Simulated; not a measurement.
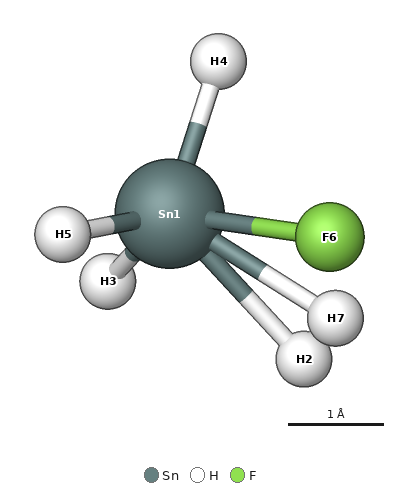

*The structure as given in the input (ball-and-stick view, seen at a tilt; atoms are numbered from 1 in the order of the input). Sticks mark near contacts.*

Bond lengths as drawn: F–Sn 2.22 Å and H–Sn 1.72 to 2.13 Å.

**SnH₅F: molecular dynamics (part 1 of 3)**

- system: SnH₅F
- method: RKS PBE-D4/def2-SVP

It belongs to a series of runs on one base structure; here: dynamics from the highest image of the converged band. Figures and captions count atoms from 1; the log counts them from 0 in places.

## Input file
```yaml
crystal:
  periodic: [false, false, false]
  atoms:
    - { symbol: Sn, position_ang: [-0.206943, 0.0, -0.154628] }
    - { symbol: H, position_ang: [-0.029255, 0.0, 1.940644] }
    - { symbol: H, position_ang: [1.525564, 0.0, -0.0227] }
    - { symbol: H, position_ang: [-0.706976, 1.47285, -0.887741] }
    - { symbol: H, position_ang: [-0.706976, -1.47285, -0.887741] }
    - { symbol: F, position_ang: [-2.018698, 0.0, 1.120511] }
    - { symbol: H, position_ang: [-0.998016, 0.0, 1.820954] }
basis:
  gaussian: { orbitals: def2-SVP }
hamiltonian:
  xc: pbe
  dispersion: d4
md:
  timestep: 0.5
  n_steps: 200
  ensemble: nve
  temperature: 100.0
  initial_velocities: maxwell_boltzmann
  seed: 9391
```

Hardware: 1 thread of Arm Neoverse V2, 24 GiB of memory available, shared host.

Launch command:
```bash
dft run input.yaml --threads 1 --pin off --max-ram 2048MiB --backend cpu --events-out ev --progress --plain --runs-dir out
```

## The program's output
```
Engine: dft, aarch64-unknown-linux-gnu
Functional definition: PBE
  parameter kappa = 0.804
  parameter beta = 0.06672455060314922
  exchange = pbe_x(kappa = kappa, mu = beta*pi^2/3)
  correlation = pbe_c(beta = beta)
729 factors; their error is unknown
mean field evaluation 1: about -8620.1231 eV, gradient 3.4e1 eV
mean field evaluation 2: about -8604.4624 eV, gradient 1.0e2 eV
mean field evaluation 4: about -8622.2711 eV, gradient 3.8e0 eV
mean field evaluation 8: about -8622.3021 eV, gradient 3.9e-2 eV
mean field evaluation 16: about -8622.2852 eV, gradient 7.5e-5 eV
mean field -8622.28515930 eV, -316.8631352095 hartree, gradient 7.5e-5 eV, S^2 0.000000; 0 other end points of the search recorded, 0 dependent functions left out
the calculation of the forces begins
reference -8622.28519720 eV, -316.8631366023 hartree; 18, 18 occupied and 47, 47 virtual orbitals, 729 factors
md step     0: t =     0.00 fs  T =   100.0 K  F+E_penalty+E_count = -8622.37516796 eV  E_kin = 0.064630 eV  conserved = -8622.31053796 eV  (26 SCF iters)
these checks for a lower state are left out or cut short: starts, cluster_reference, orbital_swaps, neighbouring_geometries, increment
729 factors; their error is unknown
mean field -8622.28516143 eV, -316.8631352879 hartree, gradient 6.7e-6 eV, S^2 0.000000; 0 other end points of the search recorded, 0 dependent functions left out
the calculation of the forces begins
reference -8622.28519933 eV, -316.8631366804 hartree; 18, 18 occupied and 47, 47 virtual orbitals, 729 factors
md step     1: t =     0.50 fs  T =    99.6 K  F+E_penalty+E_count = -8622.37488229 eV  E_kin = 0.064352 eV  conserved = -8622.31053055 eV  (27 SCF iters)
[... from here on the SCF iterations and repeated set-up lines of each step are left out, up to the last step ...]
md step     2: t =     1.00 fs  T =    97.0 K  F+E_penalty+E_count = -8622.37319013 eV  E_kin = 0.062677 eV  conserved = -8622.31051344 eV  (27 SCF iters)
md step     3: t =     1.50 fs  T =    92.6 K  F+E_penalty+E_count = -8622.37035171 eV  E_kin = 0.059863 eV  conserved = -8622.31048871 eV  (27 SCF iters)
md step     4: t =     2.00 fs  T =    87.1 K  F+E_penalty+E_count = -8622.36675011 eV  E_kin = 0.056291 eV  conserved = -8622.31045888 eV  (27 SCF iters)
md step     5: t =     2.50 fs  T =    81.1 K  F+E_penalty+E_count = -8622.36285172 eV  E_kin = 0.052425 eV  conserved = -8622.31042670 eV  (28 SCF iters)
md step     6: t =     3.00 fs  T =    75.5 K  F+E_penalty+E_count = -8622.35916215 eV  E_kin = 0.048767 eV  conserved = -8622.31039498 eV  (26 SCF iters)
md step     7: t =     3.50 fs  T =    70.9 K  F+E_penalty+E_count = -8622.35618168 eV  E_kin = 0.045815 eV  conserved = -8622.31036634 eV  (27 SCF iters)
md step     8: t =     4.00 fs  T =    68.1 K  F+E_penalty+E_count = -8622.35436373 eV  E_kin = 0.044021 eV  conserved = -8622.31034310 eV  (27 SCF iters)
md step     9: t =     4.50 fs  T =    67.7 K  F+E_penalty+E_count = -8622.35407907 eV  E_kin = 0.043752 eV  conserved = -8622.31032681 eV  (27 SCF iters)
md step    10: t =     5.00 fs  T =    70.0 K  F+E_penalty+E_count = -8622.35558960 eV  E_kin = 0.045271 eV  conserved = -8622.31031863 eV  (27 SCF iters)
md step    11: t =     5.50 fs  T =    75.4 K  F+E_penalty+E_count = -8622.35903164 eV  E_kin = 0.048713 eV  conserved = -8622.31031893 eV  (27 SCF iters)
md step    12: t =     6.00 fs  T =    83.7 K  F+E_penalty+E_count = -8622.36441128 eV  E_kin = 0.054084 eV  conserved = -8622.31032730 eV  (26 SCF iters)
md step    13: t =     6.50 fs  T =    94.8 K  F+E_penalty+E_count = -8622.37161186 eV  E_kin = 0.061269 eV  conserved = -8622.31034283 eV  (26 SCF iters)
md step    14: t =     7.00 fs  T =   108.4 K  F+E_penalty+E_count = -8622.38041356 eV  E_kin = 0.070050 eV  conserved = -8622.31036337 eV  (27 SCF iters)
md step    15: t =     7.50 fs  T =   124.0 K  F+E_penalty+E_count = -8622.39052887 eV  E_kin = 0.080143 eV  conserved = -8622.31038573 eV  (27 SCF iters)
md step    16: t =     8.00 fs  T =   141.2 K  F+E_penalty+E_count = -8622.40165476 eV  E_kin = 0.091249 eV  conserved = -8622.31040552 eV  (26 SCF iters)
md step    17: t =     8.50 fs  T =   159.6 K  F+E_penalty+E_count = -8622.41353966 eV  E_kin = 0.103122 eV  conserved = -8622.31041807 eV  (26 SCF iters)
md step    18: t =     9.00 fs  T =   178.9 K  F+E_penalty+E_count = -8622.42605269 eV  E_kin = 0.115633 eV  conserved = -8622.31041979 eV  (26 SCF iters)
md step    19: t =     9.50 fs  T =   199.3 K  F+E_penalty+E_count = -8622.43923341 eV  E_kin = 0.128824 eV  conserved = -8622.31040985 eV  (25 SCF iters)
md step    20: t =    10.00 fs  T =   221.1 K  F+E_penalty+E_count = -8622.45329781 eV  E_kin = 0.142907 eV  conserved = -8622.31039126 eV  (27 SCF iters)
md step    21: t =    10.50 fs  T =   244.8 K  F+E_penalty+E_count = -8622.46858693 eV  E_kin = 0.158217 eV  conserved = -8622.31037035 eV  (26 SCF iters)
md step    22: t =    11.00 fs  T =   270.9 K  F+E_penalty+E_count = -8622.48546738 eV  E_kin = 0.175113 eV  conserved = -8622.31035439 eV  (27 SCF iters)
md step    23: t =    11.50 fs  T =   300.0 K  F+E_penalty+E_count = -8622.50422051 eV  E_kin = 0.193872 eV  conserved = -8622.31034833 eV  (27 SCF iters)
md step    24: t =    12.00 fs  T =   332.1 K  F+E_penalty+E_count = -8622.52496991 eV  E_kin = 0.214618 eV  conserved = -8622.31035232 eV  (26 SCF iters)
md step    25: t =    12.50 fs  T =   367.2 K  F+E_penalty+E_count = -8622.54768279 eV  E_kin = 0.237321 eV  conserved = -8622.31036168 eV  (27 SCF iters)
md step    26: t =    13.00 fs  T =   405.2 K  F+E_penalty+E_count = -8622.57224166 eV  E_kin = 0.261871 eV  conserved = -8622.31037071 eV  (27 SCF iters, 3 dispersion substeps)
md step    27: t =    13.50 fs  T =   445.9 K  F+E_penalty+E_count = -8622.59853952 eV  E_kin = 0.288165 eV  conserved = -8622.31037456 eV  (27 SCF iters, 3 dispersion substeps)
md step    28: t =    14.00 fs  T =   489.2 K  F+E_penalty+E_count = -8622.62654530 eV  E_kin = 0.316172 eV  conserved = -8622.31037343 eV  (27 SCF iters, 3 dispersion substeps)
md step    29: t =    14.50 fs  T =   535.2 K  F+E_penalty+E_count = -8622.65629751 eV  E_kin = 0.345925 eV  conserved = -8622.31037207 eV  (27 SCF iters, 3 dispersion substeps)
md step    30: t =    15.00 fs  T =   584.0 K  F+E_penalty+E_count = -8622.68783092 eV  E_kin = 0.377453 eV  conserved = -8622.31037795 eV  (26 SCF iters, 3 dispersion substeps)
md step    31: t =    15.50 fs  T =   635.4 K  F+E_penalty+E_count = -8622.72106870 eV  E_kin = 0.410671 eV  conserved = -8622.31039799 eV  (27 SCF iters, 3 dispersion substeps)
md step    32: t =    16.00 fs  T =   689.0 K  F+E_penalty+E_count = -8622.75572264 eV  E_kin = 0.445287 eV  conserved = -8622.31043609 eV  (27 SCF iters, 3 dispersion substeps)
md step    33: t =    16.50 fs  T =   743.8 K  F+E_penalty+E_count = -8622.79123898 eV  E_kin = 0.480749 eV  conserved = -8622.31049007 eV  (26 SCF iters, 3 dispersion substeps)
md step    34: t =    17.00 fs  T =   798.8 K  F+E_penalty+E_count = -8622.82683152 eV  E_kin = 0.516282 eV  conserved = -8622.31054957 eV  (27 SCF iters, 3 dispersion substeps)
md step    35: t =    17.50 fs  T =   852.6 K  F+E_penalty+E_count = -8622.86163790 eV  E_kin = 0.551041 eV  conserved = -8622.31059669 eV  (27 SCF iters, 3 dispersion substeps)
md step    36: t =    18.00 fs  T =   904.2 K  F+E_penalty+E_count = -8622.89499077 eV  E_kin = 0.584379 eV  conserved = -8622.31061227 eV  (26 SCF iters, 3 dispersion substeps)
md step    37: t =    18.50 fs  T =   953.3 K  F+E_penalty+E_count = -8622.92670549 eV  E_kin = 0.616118 eV  conserved = -8622.31058707 eV  (27 SCF iters, 3 dispersion substeps)
md step    38: t =    19.00 fs  T =  1000.6 K  F+E_penalty+E_count = -8622.95720775 eV  E_kin = 0.646675 eV  conserved = -8622.31053249 eV  (24 SCF iters, 3 dispersion substeps)
md step    39: t =    19.50 fs  T =  1047.3 K  F+E_penalty+E_count = -8622.98734930 eV  E_kin = 0.676870 eV  conserved = -8622.31047897 eV  (26 SCF iters, 3 dispersion substeps)
md step    40: t =    20.00 fs  T =  1094.7 K  F+E_penalty+E_count = -8623.01794324 eV  E_kin = 0.707485 eV  conserved = -8622.31045855 eV  (27 SCF iters, 3 dispersion substeps)
md step    41: t =    20.50 fs  T =  1143.1 K  F+E_penalty+E_count = -8623.04928649 eV  E_kin = 0.738805 eV  conserved = -8622.31048149 eV  (26 SCF iters, 3 dispersion substeps)
md step    42: t =    21.00 fs  T =  1192.1 K  F+E_penalty+E_count = -8623.08101022 eV  E_kin = 0.770481 eV  conserved = -8622.31052903 eV  (25 SCF iters, 3 dispersion substeps)
md step    43: t =    21.50 fs  T =  1240.6 K  F+E_penalty+E_count = -8623.11237045 eV  E_kin = 0.801803 eV  conserved = -8622.31056709 eV  (25 SCF iters, 3 dispersion substeps)
md step    44: t =    22.00 fs  T =  1287.6 K  F+E_penalty+E_count = -8623.14276004 eV  E_kin = 0.832188 eV  conserved = -8622.31057217 eV  (24 SCF iters, 3 dispersion substeps)
md step    45: t =    22.50 fs  T =  1333.0 K  F+E_penalty+E_count = -8623.17207113 eV  E_kin = 0.861527 eV  conserved = -8622.31054461 eV  (25 SCF iters, 3 dispersion substeps)
md step    46: t =    23.00 fs  T =  1377.4 K  F+E_penalty+E_count = -8623.20069777 eV  E_kin = 0.890193 eV  conserved = -8622.31050484 eV  (25 SCF iters, 3 dispersion substeps)
md step    47: t =    23.50 fs  T =  1421.6 K  F+E_penalty+E_count = -8623.22922783 eV  E_kin = 0.918748 eV  conserved = -8622.31047969 eV  (25 SCF iters, 3 dispersion substeps)
md step    48: t =    24.00 fs  T =  1466.1 K  F+E_penalty+E_count = -8623.25803178 eV  E_kin = 0.947543 eV  conserved = -8622.31048905 eV  (25 SCF iters, 3 dispersion substeps)
md step    49: t =    24.50 fs  T =  1510.8 K  F+E_penalty+E_count = -8623.28695702 eV  E_kin = 0.976419 eV  conserved = -8622.31053772 eV  (25 SCF iters, 3 dispersion substeps)
md step    50: t =    25.00 fs  T =  1554.5 K  F+E_penalty+E_count = -8623.31525611 eV  E_kin = 1.004644 eV  conserved = -8622.31061208 eV  (25 SCF iters, 3 dispersion substeps)
md step    51: t =    25.50 fs  T =  1595.4 K  F+E_penalty+E_count = -8623.34179486 eV  E_kin = 1.031110 eV  conserved = -8622.31068463 eV  (24 SCF iters, 3 dispersion substeps)
md step    52: t =    26.00 fs  T =  1632.0 K  F+E_penalty+E_count = -8623.36548307 eV  E_kin = 1.054759 eV  conserved = -8622.31072381 eV  (25 SCF iters, 3 dispersion substeps)
md step    53: t =    26.50 fs  T =  1663.4 K  F+E_penalty+E_count = -8623.38575326 eV  E_kin = 1.075040 eV  conserved = -8622.31071277 eV  (25 SCF iters, 3 dispersion substeps)
md step    54: t =    27.00 fs  T =  1689.8 K  F+E_penalty+E_count = -8623.40280677 eV  E_kin = 1.092143 eV  conserved = -8622.31066424 eV  (24 SCF iters, 3 dispersion substeps)
md step    55: t =    27.50 fs  T =  1712.5 K  F+E_penalty+E_count = -8623.41740940 eV  E_kin = 1.106793 eV  conserved = -8622.31061657 eV  (24 SCF iters, 3 dispersion substeps)
md step    56: t =    28.00 fs  T =  1732.5 K  F+E_penalty+E_count = -8623.43030347 eV  E_kin = 1.119695 eV  conserved = -8622.31060870 eV  (24 SCF iters, 3 dispersion substeps)
md step    57: t =    28.50 fs  T =  1749.9 K  F+E_penalty+E_count = -8623.44163245 eV  E_kin = 1.130985 eV  conserved = -8622.31064787 eV  (25 SCF iters, 3 dispersion substeps)
md step    58: t =    29.00 fs  T =  1764.1 K  F+E_penalty+E_count = -8623.45083465 eV  E_kin = 1.140131 eV  conserved = -8622.31070351 eV  (23 SCF iters, 3 dispersion substeps)
md step    59: t =    29.50 fs  T =  1773.7 K  F+E_penalty+E_count = -8623.45709070 eV  E_kin = 1.146356 eV  conserved = -8622.31073440 eV  (24 SCF iters, 3 dispersion substeps)
md step    60: t =    30.00 fs  T =  1778.2 K  F+E_penalty+E_count = -8623.45994782 eV  E_kin = 1.149229 eV  conserved = -8622.31071907 eV  (25 SCF iters, 3 dispersion substeps)
md step    61: t =    30.50 fs  T =  1777.8 K  F+E_penalty+E_count = -8623.45965502 eV  E_kin = 1.148987 eV  conserved = -8622.31066782 eV  (24 SCF iters, 3 dispersion substeps)
md step    62: t =    31.00 fs  T =  1773.8 K  F+E_penalty+E_count = -8623.45702132 eV  E_kin = 1.146411 eV  conserved = -8622.31061056 eV  (24 SCF iters, 3 dispersion substeps)
md step    63: t =    31.50 fs  T =  1767.6 K  F+E_penalty+E_count = -8623.45295639 eV  E_kin = 1.142378 eV  conserved = -8622.31057863 eV  (24 SCF iters, 3 dispersion substeps)
md step    64: t =    32.00 fs  T =  1759.8 K  F+E_penalty+E_count = -8623.44798128 eV  E_kin = 1.137391 eV  conserved = -8622.31059066 eV  (25 SCF iters, 3 dispersion substeps)
md step    65: t =    32.50 fs  T =  1750.4 K  F+E_penalty+E_count = -8623.44194106 eV  E_kin = 1.131296 eV  conserved = -8622.31064493 eV  (25 SCF iters, 3 dispersion substeps)
md step    66: t =    33.00 fs  T =  1738.1 K  F+E_penalty+E_count = -8623.43403516 eV  E_kin = 1.123316 eV  conserved = -8622.31071878 eV  (25 SCF iters, 3 dispersion substeps)
md step    67: t =    33.50 fs  T =  1721.2 K  F+E_penalty+E_count = -8623.42317142 eV  E_kin = 1.112396 eV  conserved = -8622.31077591 eV  (24 SCF iters, 3 dispersion substeps)
md step    68: t =    34.00 fs  T =  1698.5 K  F+E_penalty+E_count = -8623.40852249 eV  E_kin = 1.097739 eV  conserved = -8622.31078364 eV  (24 SCF iters, 3 dispersion substeps)
md step    69: t =    34.50 fs  T =  1669.9 K  F+E_penalty+E_count = -8623.39001572 eV  E_kin = 1.079281 eV  conserved = -8622.31073472 eV  (24 SCF iters, 3 dispersion substeps)
md step    70: t =    35.00 fs  T =  1636.7 K  F+E_penalty+E_count = -8623.36843518 eV  E_kin = 1.057779 eV  conserved = -8622.31065614 eV  (24 SCF iters, 3 dispersion substeps)
md step    71: t =    35.50 fs  T =  1600.5 K  F+E_penalty+E_count = -8623.34500718 eV  E_kin = 1.034414 eV  conserved = -8622.31059330 eV  (24 SCF iters, 3 dispersion substeps)
md step    72: t =    36.00 fs  T =  1563.0 K  F+E_penalty+E_count = -8623.32071475 eV  E_kin = 1.010138 eV  conserved = -8622.31057690 eV  (24 SCF iters, 3 dispersion substeps)
md step    73: t =    36.50 fs  T =  1524.4 K  F+E_penalty+E_count = -8623.29584510 eV  E_kin = 0.985248 eV  conserved = -8622.31059743 eV  (24 SCF iters, 3 dispersion substeps)
md step    74: t =    37.00 fs  T =  1484.6 K  F+E_penalty+E_count = -8623.27012774 eV  E_kin = 0.959513 eV  conserved = -8622.31061484 eV  (24 SCF iters, 3 dispersion substeps)
md step    75: t =    37.50 fs  T =  1443.2 K  F+E_penalty+E_count = -8623.24332810 eV  E_kin = 0.932736 eV  conserved = -8622.31059231 eV  (24 SCF iters, 3 dispersion substeps)
md step    76: t =    38.00 fs  T =  1400.7 K  F+E_penalty+E_count = -8623.21581236 eV  E_kin = 0.905291 eV  conserved = -8622.31052092 eV  (24 SCF iters, 3 dispersion substeps)
md step    77: t =    38.50 fs  T =  1358.9 K  F+E_penalty+E_count = -8623.18869318 eV  E_kin = 0.878271 eV  conserved = -8622.31042173 eV  (23 SCF iters, 3 dispersion substeps)
md step    78: t =    39.00 fs  T =  1320.1 K  F+E_penalty+E_count = -8623.16351440 eV  E_kin = 0.853185 eV  conserved = -8622.31032970 eV  (24 SCF iters, 3 dispersion substeps)
md step    79: t =    39.50 fs  T =  1286.5 K  F+E_penalty+E_count = -8623.14171401 eV  E_kin = 0.831439 eV  conserved = -8622.31027494 eV  (24 SCF iters, 3 dispersion substeps)
md step    80: t =    40.00 fs  T =  1259.3 K  F+E_penalty+E_count = -8623.12415770 eV  E_kin = 0.813888 eV  conserved = -8622.31026976 eV  (24 SCF iters, 3 dispersion substeps)
md step    81: t =    40.50 fs  T =  1238.8 K  F+E_penalty+E_count = -8623.11094141 eV  E_kin = 0.800636 eV  conserved = -8622.31030561 eV  (24 SCF iters, 3 dispersion substeps)
md step    82: t =    41.00 fs  T =  1224.2 K  F+E_penalty+E_count = -8623.10152690 eV  E_kin = 0.791171 eV  conserved = -8622.31035565 eV  (24 SCF iters, 3 dispersion substeps)
md step    83: t =    41.50 fs  T =  1214.3 K  F+E_penalty+E_count = -8623.09515936 eV  E_kin = 0.784773 eV  conserved = -8622.31038656 eV  (24 SCF iters, 3 dispersion substeps)
md step    84: t =    42.00 fs  T =  1208.4 K  F+E_penalty+E_count = -8623.09137972 eV  E_kin = 0.781002 eV  conserved = -8622.31037737 eV  (25 SCF iters, 3 dispersion substeps)
md step    85: t =    42.50 fs  T =  1206.9 K  F+E_penalty+E_count = -8623.09033815 eV  E_kin = 0.780002 eV  conserved = -8622.31033626 eV  (25 SCF iters, 3 dispersion substeps)
md step    86: t =    43.00 fs  T =  1210.5 K  F+E_penalty+E_count = -8623.09265781 eV  E_kin = 0.782358 eV  conserved = -8622.31030004 eV  (24 SCF iters, 3 dispersion substeps)
md step    87: t =    43.50 fs  T =  1220.1 K  F+E_penalty+E_count = -8623.09887062 eV  E_kin = 0.788561 eV  conserved = -8622.31030990 eV  (24 SCF iters, 3 dispersion substeps)
md step    88: t =    44.00 fs  T =  1235.4 K  F+E_penalty+E_count = -8623.10880513 eV  E_kin = 0.798428 eV  conserved = -8622.31037692 eV  (24 SCF iters, 3 dispersion substeps)
md step    89: t =    44.50 fs  T =  1254.8 K  F+E_penalty+E_count = -8623.12142318 eV  E_kin = 0.810952 eV  conserved = -8622.31047106 eV  (24 SCF iters, 3 dispersion substeps)
md step    90: t =    45.00 fs  T =  1276.1 K  F+E_penalty+E_count = -8623.13526527 eV  E_kin = 0.824720 eV  conserved = -8622.31054510 eV  (24 SCF iters, 3 dispersion substeps)
md step    91: t =    45.50 fs  T =  1297.5 K  F+E_penalty+E_count = -8623.14916751 eV  E_kin = 0.838600 eV  conserved = -8622.31056796 eV  (24 SCF iters, 3 dispersion substeps)
md step    92: t =    46.00 fs  T =  1318.6 K  F+E_penalty+E_count = -8623.16274388 eV  E_kin = 0.852202 eV  conserved = -8622.31054155 eV  (24 SCF iters, 3 dispersion substeps)
md step    93: t =    46.50 fs  T =  1339.7 K  F+E_penalty+E_count = -8623.17637036 eV  E_kin = 0.865877 eV  conserved = -8622.31049297 eV  (24 SCF iters, 3 dispersion substeps)
md step    94: t =    47.00 fs  T =  1362.1 K  F+E_penalty+E_count = -8623.19077231 eV  E_kin = 0.880316 eV  conserved = -8622.31045598 eV  (24 SCF iters, 3 dispersion substeps)
md step    95: t =    47.50 fs  T =  1386.4 K  F+E_penalty+E_count = -8623.20650093 eV  E_kin = 0.896047 eV  conserved = -8622.31045402 eV  (24 SCF iters, 3 dispersion substeps)
md step    96: t =    48.00 fs  T =  1412.8 K  F+E_penalty+E_count = -8623.22356388 eV  E_kin = 0.913072 eV  conserved = -8622.31049144 eV  (24 SCF iters, 3 dispersion substeps)
md step    97: t =    48.50 fs  T =  1440.2 K  F+E_penalty+E_count = -8623.24135602 eV  E_kin = 0.930804 eV  conserved = -8622.31055237 eV  (24 SCF iters, 3 dispersion substeps)
md step    98: t =    49.00 fs  T =  1467.3 K  F+E_penalty+E_count = -8623.25890927 eV  E_kin = 0.948302 eV  conserved = -8622.31060738 eV  (24 SCF iters, 3 dispersion substeps)
md step    99: t =    49.50 fs  T =  1492.7 K  F+E_penalty+E_count = -8623.27535252 eV  E_kin = 0.964725 eV  conserved = -8622.31062791 eV  (24 SCF iters, 3 dispersion substeps)
md step   100: t =    50.00 fs  T =  1515.9 K  F+E_penalty+E_count = -8623.29034671 eV  E_kin = 0.979741 eV  conserved = -8622.31060569 eV  (24 SCF iters, 3 dispersion substeps)
md step   101: t =    50.50 fs  T =  1537.4 K  F+E_penalty+E_count = -8623.30420055 eV  E_kin = 0.993637 eV  conserved = -8622.31056341 eV  (24 SCF iters, 3 dispersion substeps)
md step   102: t =    51.00 fs  T =  1558.1 K  F+E_penalty+E_count = -8623.31751509 eV  E_kin = 1.006972 eV  conserved = -8622.31054305 eV  (24 SCF iters, 3 dispersion substeps)
md step   103: t =    51.50 fs  T =  1578.2 K  F+E_penalty+E_count = -8623.33054555 eV  E_kin = 1.019971 eV  conserved = -8622.31057476 eV  (24 SCF iters, 3 dispersion substeps)
md step   104: t =    52.00 fs  T =  1596.9 K  F+E_penalty+E_count = -8623.34275635 eV  E_kin = 1.032107 eV  conserved = -8622.31064918 eV  (24 SCF iters, 3 dispersion substeps)
```

Time and hardware: the PBE-D4/def2-SVP dynamics run behind this (7 atoms in its input) needed 3.4 min of wall time on one thread of Arm Neoverse V2. The machine was shared with other jobs. The program was a development build.
